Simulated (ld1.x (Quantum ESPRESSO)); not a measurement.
# A TM potential for Re, from input to tests, part 2 of 2

Do these settings give a usable potential? It is generated, then checked for transferability, scattering, ghosts and hardness.

ld1.x (Quantum ESPRESSO) 7.5; PBEsol, scalar-relativistic. Step numbers count through all parts.

### Step 3. Transferability test

The input, Re.test.in:

```
 &input
   title='Re', zed=75., rel=1, dft='PBESOL', iswitch=2,
   config='[Xe] 4f14 5d5 6s2 6p0'
 /
 &test
   file_pseudo='Re.UPF', nconf=8,
   configts(1)='4f14 5d5 6s2 6p0',
   configts(2)='4f14 5d5 6s1 6p0',
   configts(3)='4f14 5d5 6s0 6p0',
   configts(4)='4f14 5d4 6s0 6p0',
   configts(5)='4f13 5d6 6s2 6p0',
   configts(6)='4f14 5d5 6s0 6p2',
   configts(7)='4f14 5d3 6s0 6p0',
   configts(8)='4f14 5d6 6s1 6p0'
 /
```

Run with:

```console
ld1.x < Re.test.in > Re.test.out
```

Re.test.out, the pseudopotential blocks, each with the warnings that came before it:

```text
     Warning: n=4, l=3 expected 0 nodes, found 1
     ---------------------- Testing the pseudopotential ----------------------

     Re
     scalar relativistic calculation

     atomic number is 75.00   valence charge is 21.00
     dft =PBESOL   lsd =0 sic =0 latt =0  beta=0.20 tr2=1.0E-14
     mesh =1275 r(mesh) = 100.23444 xmin = -7.00 dx = 0.01250

     n l     nl             e AE (Ry)        e PS (Ry)    De AE-PS (Ry)
     4 3     4F   1(14.00)       -3.11232       -3.11234        0.00002
     3 2     5D   1( 5.00)       -0.39678       -0.39678        0.00000
     1 0     6S   1( 2.00)       -0.43955       -0.43955       -0.00000
     2 1     6P   1( 0.00)       -0.09452       -0.09452        0.00000

     eps = 4.5E-15  iter =  8

     Etot =  -33374.768986 Ry,  -16687.384493 Ha, -454086.864870 eV
     Etotps =  -574.617253 Ry,    -287.308627 Ha,   -7818.066013 eV

     Ekin =     812.955269 Ry,     406.477635 Ha,   11060.819913 eV
     Encl =    -751.876614 Ry,    -375.938307 Ha,  -10229.802478 eV
     Ehrt =     418.079469 Ry,     209.039735 Ha,    5688.260959 eV
     Ecxc =    -188.021102 Ry,     -94.010551 Ha,   -2558.157410 eV
     (Ecc =    -115.814963 Ry,     -57.907482 Ha,   -1575.742850 eV)
     Epseu=    -865.754276 Ry,    -432.877138 Ha,  -11779.186996 eV

     ---------------------- End of pseudopotential test ----------------------

     ---------------------- Testing the pseudopotential ----------------------

     Re
     scalar relativistic calculation

     atomic number is 75.00   valence charge is 21.00
     dft =PBESOL   lsd =0 sic =0 latt =0  beta=0.20 tr2=1.0E-14
     mesh =1275 r(mesh) = 100.23444 xmin = -7.00 dx = 0.01250

     n l     nl             e AE (Ry)        e PS (Ry)    De AE-PS (Ry)
     4 3     4F   1(14.00)       -3.68404       -3.68302       -0.00102
     3 2     5D   1( 5.00)       -0.95461       -0.95556        0.00095
     1 0     6S   1( 1.00)       -0.93554       -0.93680        0.00127
     2 1     6P   1( 0.00)       -0.50957       -0.51068        0.00111

     eps = 3.0E-15  iter = 16

     Etot =  -33374.086003 Ry,  -16687.043002 Ha, -454077.572420 eV
     Etotps =  -573.933536 Ry,    -286.966768 Ha,   -7808.763567 eV
     dEtot_ae =       0.682982 Ry
     dEtot_ps =       0.683717 Ry,   Delta E=      -0.000735 Ry

     Ekin =     813.434013 Ry,     406.717007 Ha,   11067.333560 eV
     Encl =    -739.781352 Ry,    -369.890676 Ha,  -10065.238057 eV
     Ehrt =     406.417409 Ry,     203.208705 Ha,    5529.590548 eV
     Ecxc =    -187.620666 Ry,     -93.810333 Ha,   -2552.709212 eV
     (Ecc =    -115.814963 Ry,     -57.907482 Ha,   -1575.742850 eV)
     Epseu=    -866.382940 Ry,    -433.191470 Ha,  -11787.740407 eV

     ---------------------- End of pseudopotential test ----------------------

     ---------------------- Testing the pseudopotential ----------------------

     Re
     scalar relativistic calculation

     atomic number is 75.00   valence charge is 21.00
     dft =PBESOL   lsd =0 sic =0 latt =0  beta=0.20 tr2=1.0E-14
     mesh =1275 r(mesh) = 100.23444 xmin = -7.00 dx = 0.01250

     n l     nl             e AE (Ry)        e PS (Ry)    De AE-PS (Ry)
     4 3     4F   1(14.00)       -4.33376       -4.34358        0.00982  !
     3 2     5D   1( 5.00)       -1.57624       -1.58314        0.00689  !
     1 0     6S   1( 0.00)       -1.47335       -1.47945        0.00609  !
     2 1     6P   1( 0.00)       -0.97572       -0.98092        0.00519  !

     eps = 1.2E-15  iter = 12

     Etot =  -33372.884760 Ry,  -16686.442380 Ha, -454061.228673 eV
     Etotps =  -572.728704 Ry,    -286.364352 Ha,   -7792.370992 eV
     dEtot_ae =       1.884226 Ry
     dEtot_ps =       1.888549 Ry,   Delta E=      -0.004323 Ry

     Ekin =     814.003695 Ry,     407.001847 Ha,   11075.084468 eV
     Encl =    -726.025554 Ry,    -363.012777 Ha,   -9878.080888 eV
     Ehrt =     393.621765 Ry,     196.810883 Ha,    5355.496943 eV
     Ecxc =    -187.166360 Ry,     -93.583180 Ha,   -2546.528055 eV
     (Ecc =    -115.814963 Ry,     -57.907482 Ha,   -1575.742850 eV)
     Epseu=    -867.162250 Ry,    -433.581125 Ha,  -11798.343460 eV

     ---------------------- End of pseudopotential test ----------------------

     ---------------------- Testing the pseudopotential ----------------------

     Re
     scalar relativistic calculation

     atomic number is 75.00   valence charge is 21.00
     dft =PBESOL   lsd =0 sic =0 latt =0  beta=0.20 tr2=1.0E-14
     mesh =1275 r(mesh) = 100.23444 xmin = -7.00 dx = 0.01250

     n l     nl             e AE (Ry)        e PS (Ry)    De AE-PS (Ry)
     4 3     4F   1(14.00)       -5.31476       -5.39987        0.08511  !
     3 2     5D   1( 4.00)       -2.43189       -2.46505        0.03316  !
     1 0     6S   1( 0.00)       -2.15626       -2.17993        0.02367  !
     2 1     6P   1( 0.00)       -1.56594       -1.57823        0.01229  !

     eps = 9.5E-15  iter =  9

     Etot =  -33370.888725 Ry,  -16685.444363 Ha, -454034.071240 eV
     Etotps =  -570.712927 Ry,    -285.356463 Ha,   -7764.944940 eV
     dEtot_ae =       3.880260 Ry
     dEtot_ps =       3.904327 Ry,   Delta E=      -0.024067 Ry

     Ekin =     812.224770 Ry,     406.112385 Ha,   11050.880966 eV
     Encl =    -706.162732 Ry,    -353.081366 Ha,   -9607.833422 eV
     Ehrt =     374.695255 Ry,     187.347628 Ha,    5097.988656 eV
     Ecxc =    -186.196770 Ry,     -93.098385 Ha,   -2533.336113 eV
     (Ecc =    -115.814963 Ry,     -57.907482 Ha,   -1575.742850 eV)
     Epseu=    -865.273450 Ry,    -432.636725 Ha,  -11772.645027 eV

     ---------------------- End of pseudopotential test ----------------------

     ---------------------- Testing the pseudopotential ----------------------

     Re
     scalar relativistic calculation

     atomic number is 75.00   valence charge is 21.00
     dft =PBESOL   lsd =0 sic =0 latt =0  beta=0.20 tr2=1.0E-14
     mesh =1275 r(mesh) = 100.23444 xmin = -7.00 dx = 0.01250

     n l     nl             e AE (Ry)        e PS (Ry)    De AE-PS (Ry)
     4 3     4F   1(13.00)       -3.81195       -4.15374        0.34179  !
     3 2     5D   1( 6.00)       -0.47147       -0.49155        0.02008  !
     1 0     6S   1( 2.00)       -0.44557       -0.44570        0.00013
     2 1     6P   1( 0.00)       -0.09091       -0.07905       -0.01186  !

     eps = 9.2E-15  iter = 15

     Etot =  -33371.739260 Ry,  -16685.869630 Ha, -454045.643352 eV
     Etotps =  -571.428961 Ry,    -285.714480 Ha,   -7774.687080 eV
     dEtot_ae =       3.029726 Ry
     dEtot_ps =       3.188293 Ry,   Delta E=      -0.158567 Ry

     Ekin =     773.864789 Ry,     386.932395 Ha,   10528.966843 eV
     Encl =    -739.549835 Ry,    -369.774917 Ha,  -10062.088099 eV
     Ehrt =     403.239876 Ry,     201.619938 Ha,    5486.358009 eV
     Ecxc =    -185.632684 Ry,     -92.816342 Ha,   -2525.661337 eV
     (Ecc =    -115.814963 Ry,     -57.907482 Ha,   -1575.742850 eV)
     Epseu=    -823.351107 Ry,    -411.675554 Ha,  -11202.262496 eV

     ---------------------- End of pseudopotential test ----------------------

     ---------------------- Testing the pseudopotential ----------------------

     Re
     scalar relativistic calculation

     atomic number is 75.00   valence charge is 21.00
     dft =PBESOL   lsd =0 sic =0 latt =0  beta=0.20 tr2=1.0E-14
     mesh =1275 r(mesh) = 100.23444 xmin = -7.00 dx = 0.01250

     n l     nl             e AE (Ry)        e PS (Ry)    De AE-PS (Ry)
     4 3     4F   1(14.00)       -3.34825       -3.37924        0.03099  !
     3 2     5D   1( 5.00)       -0.60801       -0.61514        0.00713  !
     1 0     6S   1( 0.00)       -0.59114       -0.59255        0.00141
     2 1     6P   1( 2.00)       -0.20536       -0.20493       -0.00043

     eps = 3.9E-15  iter = 13

     Etot =  -33374.036738 Ry,  -16687.018369 Ha, -454076.902138 eV
     Etotps =  -573.883328 Ry,    -286.941664 Ha,   -7808.080445 eV
     dEtot_ae =       0.732247 Ry
     dEtot_ps =       0.733926 Ry,   Delta E=      -0.001678 Ry

     Ekin =     814.092585 Ry,     407.046293 Ha,   11076.293890 eV
     Encl =    -746.633113 Ry,    -373.316557 Ha,  -10158.461012 eV
     Ehrt =     412.901211 Ry,     206.450605 Ha,    5617.807166 eV
     Ecxc =    -187.703051 Ry,     -93.851525 Ha,   -2553.830108 eV
     (Ecc =    -115.814963 Ry,     -57.907482 Ha,   -1575.742850 eV)
     Epseu=    -866.540960 Ry,    -433.270480 Ha,  -11789.890381 eV

     ---------------------- End of pseudopotential test ----------------------

     Warning: n=3, l=2 expected 0 nodes, found 1
     ---------------------- Testing the pseudopotential ----------------------

     Re
     scalar relativistic calculation

     atomic number is 75.00   valence charge is 21.00
     dft =PBESOL   lsd =0 sic =0 latt =0  beta=0.20 tr2=1.0E-14
     mesh =1275 r(mesh) = 100.23444 xmin = -7.00 dx = 0.01250

     n l     nl             e AE (Ry)        e PS (Ry)    De AE-PS (Ry)
     4 3     4F   1(14.00)       -6.40377       -6.57498        0.17121  !
     3 2     5D   1( 3.00)       -3.37127       -3.43438        0.06311  !
     1 0     6S   1( 0.00)       -2.90013       -2.95945        0.05932  !
     2 1     6P   1( 0.00)       -2.22166       -2.24994        0.02828  !

     eps = 2.5E-15  iter = 12

     Etot =  -33367.994096 Ry,  -16683.997048 Ha, -453994.687798 eV
     Etotps =  -567.769550 Ry,    -283.884775 Ha,   -7724.898267 eV
     dEtot_ae =       6.774890 Ry
     dEtot_ps =       6.847703 Ry,   Delta E=      -0.072813 Ry

     Ekin =     809.961887 Ry,     404.980943 Ha,   11020.092874 eV
     Encl =    -684.519666 Ry,    -342.259833 Ha,   -9313.364510 eV
     Ehrt =     354.682772 Ry,     177.341386 Ha,    4825.704954 eV
     Ecxc =    -185.086133 Ry,     -92.543067 Ha,   -2518.225131 eV
     (Ecc =    -115.814963 Ry,     -57.907482 Ha,   -1575.742850 eV)
     Epseu=    -862.808410 Ry,    -431.404205 Ha,  -11739.106454 eV

     ---------------------- End of pseudopotential test ----------------------

     ---------------------- Testing the pseudopotential ----------------------

     Re
     scalar relativistic calculation

     atomic number is 75.00   valence charge is 21.00
     dft =PBESOL   lsd =0 sic =0 latt =0  beta=0.20 tr2=1.0E-14
     mesh =1275 r(mesh) = 100.23444 xmin = -7.00 dx = 0.01250

     n l     nl             e AE (Ry)        e PS (Ry)    De AE-PS (Ry)
     4 3     4F   1(14.00)       -2.94965       -2.91699       -0.03266  !
     3 2     5D   1( 6.00)       -0.29626       -0.29002       -0.00624  !
     1 0     6S   1( 1.00)       -0.39189       -0.39358        0.00170
     2 1     6P   1( 0.00)       -0.07507       -0.07775        0.00268

     eps = 9.5E-15  iter = 19

     Etot =  -33374.699149 Ry,  -16687.349574 Ha, -454085.914690 eV
     Etotps =  -574.543032 Ry,    -287.271516 Ha,   -7817.056173 eV
     dEtot_ae =       0.069837 Ry
     dEtot_ps =       0.074222 Ry,   Delta E=      -0.004385 Ry

     Ekin =     814.579347 Ry,     407.289674 Ha,   11082.916621 eV
     Encl =    -754.817689 Ry,    -377.408845 Ha,  -10269.817843 eV
     Ehrt =     421.484161 Ry,     210.742081 Ha,    5734.584154 eV
     Ecxc =    -188.270998 Ry,     -94.135499 Ha,   -2561.557416 eV
     (Ecc =    -115.814963 Ry,     -57.907482 Ha,   -1575.742850 eV)
     Epseu=    -867.517853 Ry,    -433.758927 Ha,  -11803.181688 eV

     ---------------------- End of pseudopotential test ----------------------
```

The tests as a table, with energies relative to 4f14 5d5 6s2 6p0. A star marks tests that logged a warning.

```csv
valence configuration,charge,ΔE all-electron (eV),error AE − PS (meV)
4f14 5d5 6s1 6p0,+1,9.292,-10
4f14 5d5 6s0 6p0,+2,25.636,-59
4f14 5d4 6s0 6p0,+3,52.794,-327
4f13 5d6 6s2 6p0,0,41.222,-2157
4f14 5d5 6s0 6p2,0,9.963,-23
4f14 5d3 6s0 6p0 *,+4,92.177,-991
4f14 5d6 6s1 6p0,0,0.950,-60
```

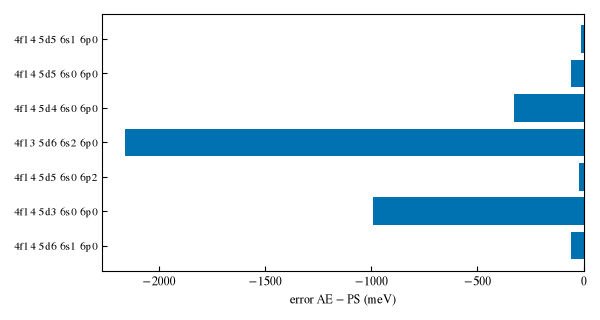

Error of the potential in each test configuration.

### Step 4. Scattering by logarithmic derivatives

Taken from the files of the generation run. The phase is arctan(r·u′/u) with u = r·R, unwrapped, with energies in Ry. A pole is an energy at which the radial function vanishes at the test radius. The pseudo phase is shifted by a multiple of π to meet the all-electron one at the reference energy. Levels narrower than the energy grid can be missing from the poles. The last column is the largest difference on the grid between −1 and +1 Ry.

| channel | radius (bohr) | reference (Ry) | poles AE | poles PS | window around the reference with phases within 0.05 rad (Ry) | largest difference near zero (rad) |
| --- | --- | --- | --- | --- | --- | --- |
| s | 3.58 | -0.44 | 0.16, 4.51 | 0.15, 2.94 | below 1.0 | 0.042 |
| p | 3.58 | -0.09 | -3.45, 1.09 | 1.04, 4.52 | -3.4 to 1.9 | 0.011 |
| d | 3.58 | -0.40 | -0.28, 2.80 | -0.28, 3.56 | below 0.4 | 0.420 |
| f | 3.58 | -3.11 | -3.11, 2.13 | -3.11, 3.17 | below 0.3 | 0.646 |

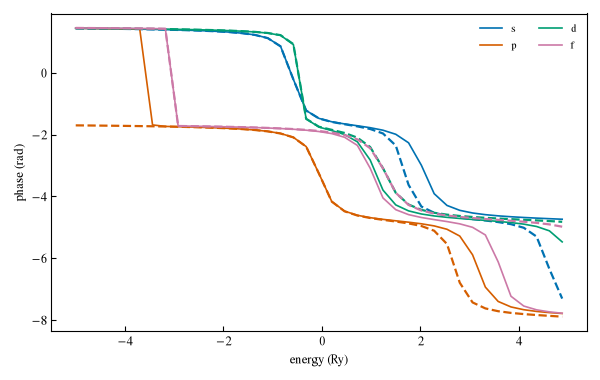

All-electron (solid) and pseudo (dashed) phases against energy.

### Step 5. Plane-wave convergence, by spherical Bessel functions

A separate test, outside the generator: the pseudo-atom's Hamiltonian at the reference potential is diagonalised in spherical Bessel functions j_l(qr) that vanish at 20 bohr, with q² up to the cutoff.

All-electron valence levels (Ry): 6s -0.4395, 5d -0.3968, 4f -3.1123, 6p -0.0945. The lowest levels of each channel (Ry) by cutoff; the last column sums, over occupied levels, occupation times the distance from the level at 400 Ry. A positive value at high cutoff is not a bound level.

```
cutoff (Ry)     s #1     d #1     f #1     p #1  Σ f·Δε (mRy)
          8  -0.3894   0.0377   0.1119  -0.0944       47392.9
         25  -0.4368  -0.3810   0.1119  -0.0945       45204.9
         50  -0.4389  -0.3967   0.1119  -0.0945       45122.1
        100  -0.4395  -0.3968   0.1119  -0.0945       45120.6
        180  -0.4395  -0.3968  -0.1129  -0.0945       41973.4
        400  -0.4395  -0.3968  -3.1110  -0.0945           0.0
```

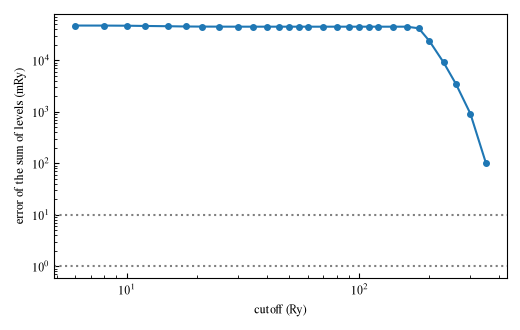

Occupation-weighted error of the valence levels against the cutoff; the dotted lines mark 10 and 1 mRy.

The sum stays within 10 mRy only somewhere over 300 Ry and within 1 mRy only somewhere over 300 Ry. The sum leaves out empty levels, which can need more. Ghost test: no level below the all-electron spectrum of its channel (s, d, f, p tested).

### Step 6. Results

This closing draws on all 2 parts.

| quantity | value |
| --- | --- |
| cutoffs for 10 and 1 mRy, occupied levels | over 300 Ry and over 300 Ry |
| bound ghosts | none found |
| largest test error (AE − PS) | -2157 meV, for 4f13 5d6 6s2 6p0 |
| largest phase difference near zero energy, channels read | 0.646 rad |

In words: By total energies transferability is poor: the largest error is 2157 meV on 41.2 eV, for 4f13 5d6 6s2 6p0. It counts as very hard, with over 300 Ry needed at the looser tolerance. The slowest occupied level is 4f: taken alone it needs over 300 Ry to come within 1 mRy, against 40 Ry for 6s. It is free of bound ghosts as far as tested. Near zero energy the largest phase difference among the channels read is 0.65 rad, in the f channel. All of this concerns the isolated atom, not yet a solid.

Timing: the calculation behind this needed 2 s on one thread of Arm Neoverse V1. The machine was shared with other jobs, which can slow a run.
